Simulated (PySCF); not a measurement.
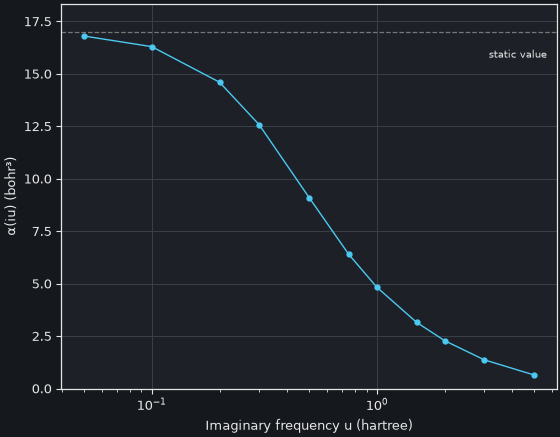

Dipole polarisability at imaginary frequency of Bi²⁺ ([Xe] 4f¹⁴ 5d¹⁰ 6s² 6p). Coupled response at the HF level; PySCF, def2-TZVPPD with a 60-electron core potential, unrestricted single determinants, no spin-orbit coupling.

> Describe the response.

The static dipole polarisability is 17.0 bohr³; α(iu) falls to half of it near u = 0.55 hartree. The Casimir–Polder integral gives C₆ = 127 hartree bohr⁶ for two such species.
